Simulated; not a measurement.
# InF (model cell, started as NiAs type), mode at q = (0.333, 0.333, 0) of 108.3i cm⁻¹, pattern of space group no. 176: energy from the parent against largest atomic shift, fitted and tested on a withheld row

System: InF (model cell, started as NiAs type), mode at q = (0.333, 0.333, 0) of 108.3i cm⁻¹, pattern of space group no. 176, 6 In and 6 F in the cell. Cell as run: a = 5.504, b = 5.504, c = 7.535 Å, angles 90.0, 90.0, 60.0°, 12 atoms. From the study “What InF (model cell, started as NiAs type) distorts into”.

Method: DFT LDA, scalar-relativistic, plane waves, PAW. Settings shared by all rows: cutoff 420 eV, Methfessel-Paxton occupations, smearing width 0.2 eV. Each path keeps the symmetry of its pattern, so a lower phase may lie along a pattern not tried. The volume moved by more than a tenth on the k mesh of the start, so the energy gain is rough. The starting cell was built on a prototype and not taken from a measurement, so the phase need not exist.

Computed values, one withheld:

```
largest atomic shift (Å)  energy from the parent (meV/atom)
                       0                                0.0
                    0.04                               -0.6
                    0.08                               -2.4
                    0.14                               -6.9
                    0.22                              -14.4
                    0.32                              -20.0
                    0.45                               -1.2
                     0.6                                  ?
```

Q: Choose a law, fit it, and give the withheld energy from the parent (largest atomic shift = 0.6 Å).

**Law.** Measured from the parent, where it is zero, the energy is expanded in even powers of the amplitude, as for a mode whose two signs are alike. In symbols, E = c2 u² + c4 u⁴ + c6 u⁶, with energy from the parent in meV/atom.

**Fit.** Least squares on 6 rows gives c2 = -388.971, c4 = 1890.58 and c6 = 4.9575.

```
largest atomic shift (Å)  computed     fit  computed − fit
                    0.04      -0.6   -0.62            0.02
                    0.08      -2.4   -2.41            0.01
                    0.14      -6.9   -6.90            0.00
                    0.22     -14.4  -14.40            0.00
                    0.32     -20.0  -20.00            0.00
                    0.45      -1.2   -1.20            0.00
```

The quadratic term is negative, so the parent is unstable along this mode; the fit's minimum lies at u = 0.321 Å, 20 meV/atom down.

**Prediction.** At largest atomic shift = 0.6 Å the law predicts 105.22 meV/atom. The computed value is 107.9 meV/atom, 2.68 above the prediction (2.5 % of it). The row lies beyond the fitted rows, so this is an extrapolation.

So the prediction fails: the law follows the fitted rows but not this one.

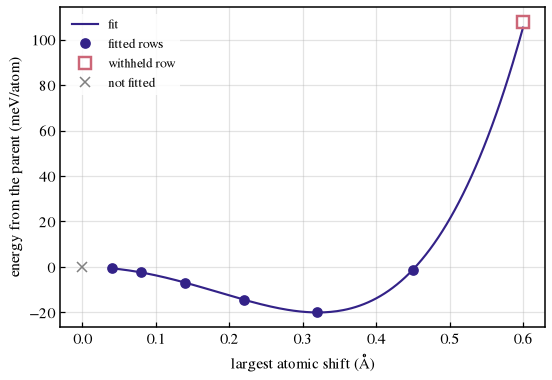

The rows, the fitted law and the withheld row.

Wall times in the study that this comes from, which may hold more runs than are used here (LDA, InF, cutoff 420 eV), all on 4 threads of Arm Neoverse V2, shared host:

| run | atoms | k-mesh | q-mesh | runs | wall time |
| --- | --- | --- | --- | --- | --- |
| SCF | 4 | 6×6×4 | – | 1 | 0.6 s |
| cell relaxation | 4 | 6×6×4 | – | 1 | 9.8 s |
| cell relaxation | 4 | 15×15×6 | – | 2 | 6.8 to 18 s each |
| SCF | 4 | 15×15×6 | – | 1 | 1.9 s |
| DFPT phonons | 4 | 15×15×6 | – | 1 | 67 s |
| DFPT phonons | 4 | 15×15×6 | 3×3×2 | 1 | 8 min |
| SCF | 12 | 9×9×6 | – | 8 | 8.4 to 19 s each |

[Logs are printed without paths, hosts, clocks, repeated set-up lines and the standing remarks that a program may print on its own settings, such as how far it seeks lower states.]

[Hosts, paths, dates, database ids (printed as entryN), source tags and the programs' standing remarks are cut or masked in the printed files.]
